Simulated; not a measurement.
## Run report: CH₆Al (charge −1), geometry relaxation

- system: CH₆Al, charge −1, SMILES [CH3][AlH3-]
- method: CCSDT/ANO-RCC-VDZ, RHF, sfX2C

The run did not end well. The atoms were displaced at random from an optimised geometry.

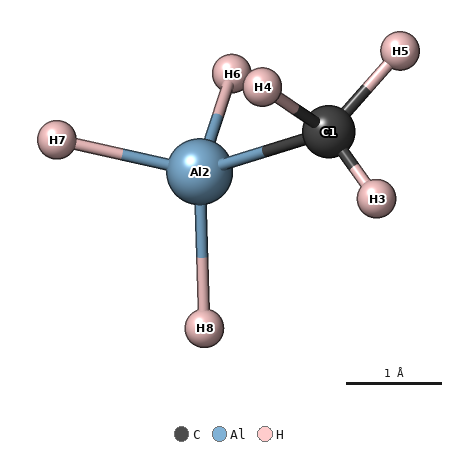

**Figure 1.** The input geometry (ball-and-stick view, seen at a tilt; atoms are numbered from 1 in the order of the input). Sticks mark near contacts. Bond lengths as drawn: Al–C 1.97 Å, Al–H 1.55 to 1.68 Å and C–H 0.91 to 1.31 Å.

Outcome

```csv
quantity,value
outcome,not converged
hardware,"1 thread of Arm Neoverse V2, 128 GiB of memory available, shared host"
wall time,23 s
peak memory,0.17 GiB
```

Diagnosis

Some settings of this run were drawn to be unusual or wrong (walk_max_steps set to 3 (from default)). The run did not converge: “geometry relaxation did not converge after 3 steps: max|allowed force component| = 3.51e-1 eV/Å (threshold 1.0e-3). Raise `relax.max_steps` over both its present limit and 3, loosen `relax.f_tol`, or start from a geometry closer to equilibrium …” Its last values are not results.

The input
```yaml
crystal:
  periodic: [false, false, false]
  atoms:
    - symbol: C
      position_ang: [-0.286696, 0.122082, -0.985605]
    - symbol: Al
      position_ang: [0.201305, -0.120555, 0.903326]
    - symbol: H
      position_ang: [-0.541996, -0.634981, -1.411925]
    - symbol: H
      position_ang: [0.801298, 0.609743, -1.523414]
    - symbol: H
      position_ang: [-1.068203, 0.909671, -1.282680]
    - symbol: H
      position_ang: [-0.798802, 0.931010, 1.735887]
    - symbol: H
      position_ang: [1.566760, 0.338484, 1.478301]
    - symbol: H
      position_ang: [0.082527, -1.751545, 1.287170]
basis:
  gaussian:
    orbitals: ANO-RCC-VDZ.json
    fitting:
      mean_field: def2-universal-jkfit
      correlation: cc-pVTZ-rifit
total_charge: -1
hamiltonian:
  pseudopotentials:
    relativity: scalar
correlation:
  method: ccsdt
  diis_vectors: 1
relax:
  max_steps: 3
  f_tol: 0.001
```

Launch command:
```bash
dft run input.yaml --threads 1 --pin off --max-ram 2610MiB --events-out events.jsonl --progress --plain --runs-dir runs
```

The program's output
```
The last accepted step is kept in runs//last_step.txt (removed where the run ends without a failure and the disk answers)
Functional definition: HF
  name "HF"
  exchange = exact_x
  correlation = 0
311 factors; integrals over basis functions are off by at most 4.4e-2 eV
383 factors; integrals over basis functions are off by at most 8.5e-2 eV
mean field evaluation 1: about -7717.0832 eV, gradient 1.4e1 eV
mean field evaluation 2: about -7717.8313 eV, gradient 3.1e0 eV
mean field evaluation 4: about -7717.8828 eV, gradient 2.5e-1 eV
mean field evaluation 8: about -7717.8313 eV, gradient 3.1e0 eV
mean field -7717.88324170 eV, -283.6269777633 hartree, gradient 9.9e-7 eV, S^2 0.000000; 0 other end points of the search recorded, 0 dependent functions left out
6 core orbitals not correlated: weight in the atoms' cores, before any rotation towards them, 1.000 or more for the frozen orbitals, at most 0.000 for the correlated occupied ones
reference -7717.88324170 eV, -283.6269777633 hartree; 7, 7 occupied and 21, 21 virtual orbitals, 383 factors
second order -3.88331769 eV of doubles, -0.00000000 eV of singles
cycle   1  -4.45123854 eV  change   -5.7e-1 eV  update   7.3e-2
cycle   2  -4.82880814 eV  change   -3.8e-1 eV  update   3.0e-2
cycle   3  -4.86120564 eV  change   -3.2e-2 eV  update   9.5e-3
cycle   4  -4.87908600 eV  change   -1.8e-2 eV  update   3.6e-3
cycle   5  -4.88013205 eV  change   -1.0e-3 eV  update   1.7e-3
cycle   6  -4.88284546 eV  change   -2.7e-3 eV  update   7.6e-4
cycle   7  -4.88311176 eV  change   -2.7e-4 eV  update   3.7e-4
cycle   8  -4.88357446 eV  change   -4.6e-4 eV  update   1.9e-4
cycle   9  -4.88368906 eV  change   -1.1e-4 eV  update   1.0e-4
cycle  10  -4.88380341 eV  change   -1.1e-4 eV  update   5.7e-5
cycle  11  -4.88383856 eV  change   -3.5e-5 eV  update   3.2e-5
cycle  12  -4.88386501 eV  change   -2.6e-5 eV  update   1.8e-5
cycle  13  -4.88387597 eV  change   -1.1e-5 eV  update   1.0e-5
cycle  14  -4.88388413 eV  change   -8.2e-6 eV  update   6.0e-6
cycle  15  -4.88388772 eV  change   -3.6e-6 eV  update   3.6e-6
cycle  16  -4.88388992 eV  change   -2.2e-6 eV  update   2.1e-6
cycle  17  -4.88389100 eV  change   -1.1e-6 eV  update   1.2e-6
cycle  18  -4.88389176 eV  change   -7.6e-7 eV  update   7.3e-7
the calculation of the forces begins
relax step   1: F+E_penalty+E_count = -7722.76713346 eV  Δ(F+E_penalty+E_count) = +0.000e0 eV  max|allowed force component| = 1.175e1 eV/Å  Δτ_max = 0.0000 Å  (41 SCF iters, accepted)
these checks for a lower state are left out or cut short: starts, cluster_reference, orbital_swaps, neighbouring_geometries, increment
311 factors; integrals over basis functions are off by at most 4.6e-2 eV
383 factors; integrals over basis functions are off by at most 8.0e-2 eV
mean field -7719.42944895 eV, -283.6837998319 hartree, gradient 2.3e-6 eV, S^2 0.000000; 0 other end points of the search recorded, 0 dependent functions left out
6 core orbitals not correlated: weight in the atoms' cores, before any rotation towards them, 1.000 or more for the frozen orbitals, at most 0.000 for the correlated occupied ones
reference -7719.42944895 eV, -283.6837998319 hartree; 7, 7 occupied and 21, 21 virtual orbitals, 383 factors
second order -3.91733446 eV of doubles, -0.00000000 eV of singles
cycle   1  -4.48664039 eV  change   -5.7e-1 eV  update   7.2e-2
cycle   2  -4.86289663 eV  change   -3.8e-1 eV  update   2.9e-2
cycle   3  -4.89375887 eV  change   -3.1e-2 eV  update   8.9e-3
cycle   4  -4.91084168 eV  change   -1.7e-2 eV  update   3.3e-3
cycle   5  -4.91220654 eV  change   -1.4e-3 eV  update   1.5e-3
cycle   6  -4.91475614 eV  change   -2.5e-3 eV  update   6.7e-4
cycle   7  -4.91506815 eV  change   -3.1e-4 eV  update   3.2e-4
cycle   8  -4.91549123 eV  change   -4.2e-4 eV  update   1.6e-4
cycle   9  -4.91560749 eV  change   -1.2e-4 eV  update   8.6e-5
cycle  10  -4.91571006 eV  change   -1.0e-4 eV  update   4.5e-5
cycle  11  -4.91574109 eV  change   -3.1e-5 eV  update   2.5e-5
cycle  12  -4.91576345 eV  change   -2.2e-5 eV  update   1.3e-5
cycle  13  -4.91577258 eV  change   -9.1e-6 eV  update   7.6e-6
cycle  14  -4.91577911 eV  change   -6.5e-6 eV  update   4.3e-6
cycle  15  -4.91578174 eV  change   -2.6e-6 eV  update   2.5e-6
cycle  16  -4.91578336 eV  change   -1.6e-6 eV  update   1.4e-6
cycle  17  -4.91578411 eV  change   -7.5e-7 eV  update   8.2e-7
cycle  18  -4.91578460 eV  change   -4.9e-7 eV  update   4.8e-7
the calculation of the forces begins
mean field evaluation 16: about -7719.4294 eV, gradient 2.3e-6 eV
relax step   2: F+E_penalty+E_count = -7724.34523355 eV  Δ(F+E_penalty+E_count) = -1.578e0 eV  max|allowed force component| = 2.797e0 eV/Å  Δτ_max = 0.1983 Å  (31 SCF iters, accepted)
these checks for a lower state are left out or cut short: starts, cluster_reference, orbital_swaps, neighbouring_geometries, increment
311 factors; integrals over basis functions are off by at most 4.6e-2 eV
383 factors; integrals over basis functions are off by at most 7.7e-2 eV
mean field -7719.57147495 eV, -283.6890191908 hartree, gradient 1.8e-6 eV, S^2 0.000000; 0 other end points of the search recorded, 0 dependent functions left out
6 core orbitals not correlated: weight in the atoms' cores, before any rotation towards them, 1.000 or more for the frozen orbitals, at most 0.000 for the correlated occupied ones
reference -7719.57147495 eV, -283.6890191908 hartree; 7, 7 occupied and 21, 21 virtual orbitals, 383 factors
second order -3.91369243 eV of doubles, -0.00000000 eV of singles
cycle   1  -4.48401806 eV  change   -5.7e-1 eV  update   7.2e-2
cycle   2  -4.86020639 eV  change   -3.8e-1 eV  update   2.9e-2
cycle   3  -4.89035491 eV  change   -3.0e-2 eV  update   8.8e-3
cycle   4  -4.90676020 eV  change   -1.6e-2 eV  update   3.3e-3
cycle   5  -4.90799998 eV  change   -1.2e-3 eV  update   1.5e-3
cycle   6  -4.91042318 eV  change   -2.4e-3 eV  update   6.6e-4
cycle   7  -4.91074400 eV  change   -3.2e-4 eV  update   3.2e-4
cycle   8  -4.91116144 eV  change   -4.2e-4 eV  update   1.6e-4
cycle   9  -4.91128176 eV  change   -1.2e-4 eV  update   8.5e-5
cycle  10  -4.91138332 eV  change   -1.0e-4 eV  update   4.5e-5
cycle  11  -4.91141468 eV  change   -3.1e-5 eV  update   2.4e-5
cycle  12  -4.91143717 eV  change   -2.2e-5 eV  update   1.3e-5
cycle  13  -4.91144655 eV  change   -9.4e-6 eV  update   7.4e-6
cycle  14  -4.91145313 eV  change   -6.6e-6 eV  update   4.1e-6
cycle  15  -4.91145579 eV  change   -2.7e-6 eV  update   2.4e-6
cycle  16  -4.91145740 eV  change   -1.6e-6 eV  update   1.3e-6
cycle  17  -4.91145814 eV  change   -7.4e-7 eV  update   7.7e-7
cycle  18  -4.91145866 eV  change   -5.2e-7 eV  update   4.4e-7
the calculation of the forces begins
relax step   3: F+E_penalty+E_count = -7724.48293361 eV  Δ(F+E_penalty+E_count) = -1.377e-1 eV  max|allowed force component| = 3.505e-1 eV/Å  Δτ_max = 0.1133 Å  (30 SCF iters, accepted)
```

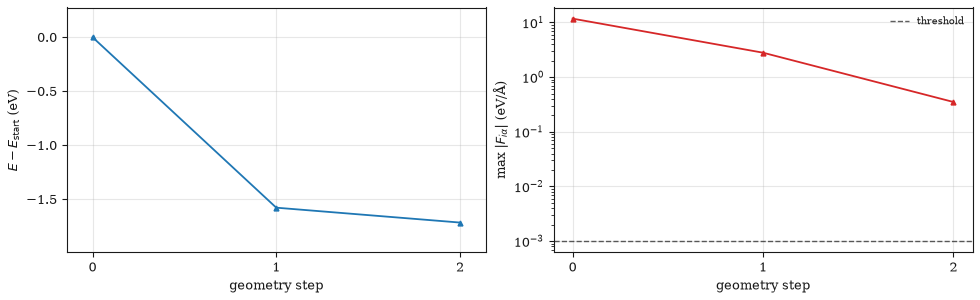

**Figure 2.** Progress of the relaxation, step by step (the first geometry is step 0 here and step 1 in the log).

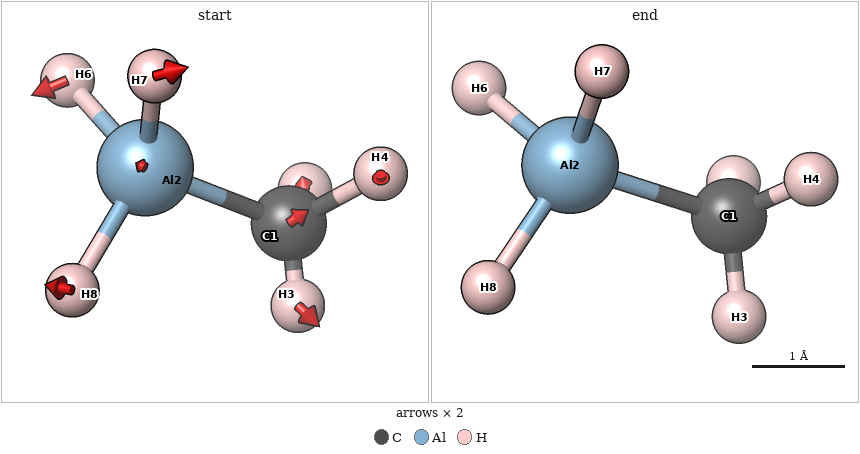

**Figure 3.** Before (left) and after (right) the relaxation, at one scale (ball-and-stick view, seen at a tilt). The red arrows give the displacements, magnified 2 times. The relaxation stopped without meeting its thresholds, so the last structure isn't shown to be converged. The largest moves after the best rigid fit, 0.22 Å, are those of H6 and H7. Largest moves by element: H 0.22 Å, C 0.14 Å, Al 0.07 Å. Among the contacts that change: C1–H3 0.906 → 1.103 Å, C1–H4 1.308 → 1.114 Å, Al2–H7 1.551 → 1.692 Å, C1–Al2 1.966 → 2.058 Å. Among the angles that change: C1–Al2–H7 122.6° → 110.1°, H6–Al2–H8 117.0° → 106.8°, H6–Al2–H7 99.0° → 107.9°. Over 2 geometry steps the energy falls by 1.716 eV. The largest force component goes from 12 to 0.35 eV/Å. (Atoms are counted from 1 in the order of the input.)

```
this run last wrote the structure of step 3 to runs//last_step.txt
Error: geometry relaxation did not converge after 3 steps: max|allowed force component| = 3.51e-1 eV/Å (threshold 1.0e-3). Raise `relax.max_steps` over both its present limit and 3, loosen `relax.f_tol`, or start from a geometry closer to equilibrium. Where this run's directory can be resumed (`checkpoint.write`), a resume goes on for up to `relax.max_steps` more
```

Trajectory as extended XYZ (Å, eV, eV/Å), 3 frames, from step=1 to step=3
```
8
Properties=species:S:1:pos:R:3:forces:R:3 step=1 energy=-7722.76713
C    -0.2867    0.1221   -0.9856    4.9725  11.7479   2.7614
Al    0.2013   -0.1206    0.9033   -1.3289  -0.1350   0.7964
H    -0.5420   -0.6350   -1.4119   -2.8108 -10.0737  -5.7661
H     0.8013    0.6097   -1.5234   -2.5179  -1.3642   0.8723
H    -1.0682    0.9097   -1.2827    0.6139  -0.3652   0.7165
H    -0.7988    0.9310    1.7359   -0.3986  -0.0624   0.3658
H     1.5668    0.3385    1.4783    1.6284   0.4050   0.1824
H     0.0825   -1.7515    1.2872   -0.1587  -0.1524   0.0713
8
Properties=species:S:1:pos:R:3:forces:R:3 step=2 energy=-7724.34523
C    -0.2105    0.1626   -1.0209    1.3742   2.7965  -0.4133
Al    0.1622   -0.0595    0.9526   -0.3348  -0.3425   0.3823
H    -0.4957   -0.7216   -1.5226   -0.5406  -1.8139  -0.8628
H     0.7452    0.5723   -1.5787   -1.1264  -0.5103   0.6748
H    -1.0168    0.9343   -1.2149    0.2707  -0.2629   0.1174
H    -0.9241    0.8732    1.8783    0.0555  -0.0934  -0.0424
H     1.6948    0.3553    1.3895    0.3688   0.1820   0.0467
H     0.0012   -1.7126    1.3179   -0.0674   0.0445   0.0973
8
Properties=species:S:1:pos:R:3:forces:R:3 step=3 energy=-7724.48293
C    -0.1921    0.2059   -1.0492   -0.0001   0.3394   0.0183
Al    0.1605   -0.0982    0.9554   -0.0502   0.0426   0.1464
H    -0.4798   -0.7334   -1.5510   -0.1698  -0.3505  -0.1948
H     0.7165    0.5862   -1.5698    0.1063   0.0377   0.0068
H    -1.0066    0.9552   -1.2297    0.0686  -0.1223   0.0893
H    -0.9185    0.8178    1.8786   -0.0135   0.0181   0.0234
H     1.7304    0.3945    1.3508    0.0039  -0.0494   0.0056
H    -0.0541   -1.7241    1.4161    0.0548   0.0844  -0.0948
```
